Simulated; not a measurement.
## Electronic structure of Cl₂GeH₂O₂ (SMILES [OH][Ge]([OH])([Cl])[Cl]) in real space

Input file:

```
crystal:
  periodic: [false, false, false]
  atoms:
    - {symbol: O, position_ang: [-0.910255, 0.272510, 1.132918]}
    - {symbol: Ge, position_ang: [-0.014249, -0.055823, -0.336130]}
    - {symbol: O, position_ang: [1.267134, -1.165640, 0.071004]}
    - {symbol: Cl, position_ang: [-1.192298, -0.987442, -1.826264]}
    - {symbol: Cl, position_ang: [0.724354, 1.785792, -1.119753]}
    - {symbol: H, position_ang: [-1.437481, 1.074931, 1.084794]}
    - {symbol: H, position_ang: [1.623995, -0.992329, 0.947730]}
basis:
  gaussian: {orbitals: def2-TZVPP}
hamiltonian: {xc: pbe0, dispersion: d4}
output: {orbitals: {seedname: orbitals}}
```

Run with:

```sh
dft run in.yaml --threads 4 --pin off --events-out ev --progress --plain --max-ram 10444MiB
```

Geometry: PBE0-D4/def2-TZVP.

Theory: RKS PBE0-D4/def2-TZVPP.

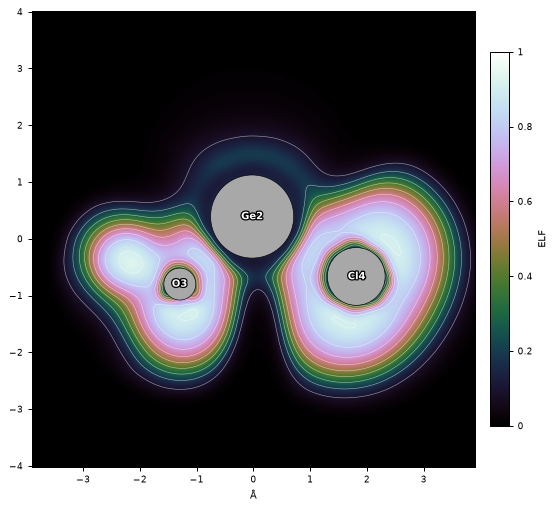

Figure 1. Electron localisation function on the plane of atoms O3, Ge2 and Cl4. Grey discs cover the atomic cores.

What does the map show?

Atoms in the plane: Ge, O and Cl. Ge–O (1.74 Å): the ELF peaks at about 0.85 in the valence shell of O, 0.6 Å from its nucleus, and is about 0.35 at the midpoint. Ge–Cl (2.12 Å): the ELF peaks at about 0.85 in the valence shell of Cl, 0.9 Å from its nucleus, and is about 0.70 at the midpoint. The ELF also peaks beside Cl4 and O3, away from the bonds: lone-pair regions.

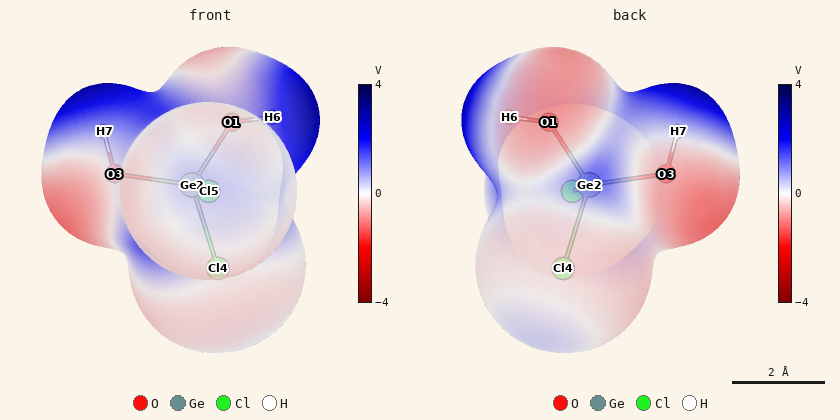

Figure 2. The molecular electrostatic potential painted on the density surface at 0.002 e/bohr³, seen from the front and from behind; the colour scale runs from red (negative) to blue (positive).

Which sites attract a positive test charge, and which a negative one?

A positive charge is drawn to the negative regions and a negative charge to the positive ones. The most negative region (about −1.1 V) lies over O3, the most positive (about +2.9 V) over H6 and H7. Cl4 shows a σ-hole: about +0.3 V at the tip opposite its bond, against about −0.3 V on its flanks. Cl5 shows a σ-hole: about +0.3 V at the tip opposite its bond, against about −0.1 V on its flanks. O3 is a likely acceptor of a hydrogen bond.

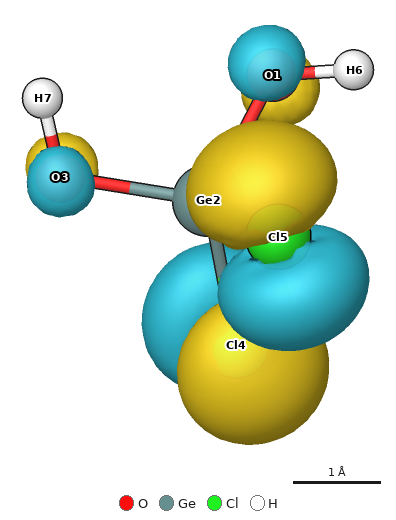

Figure 3. The HOMO at ±0.15 Å⁻³ᐟ² (yellow and cyan are the two phases), seen at a tilt.

Describe this orbital and give its energy.

It lies mainly on Cl5 (about 40 %), Cl4 (about 40 %) and O1 (about 5 %); largely a combination of lone pairs on Cl5, Cl4 and O1. Its energy is −9.35 eV.

A run of the PBE0-D4/def2-TZVPP single point behind this (7 atoms in its input) took 4 s on 4 threads of Arm Neoverse V1. The host was shared with other jobs. The program was a development build.
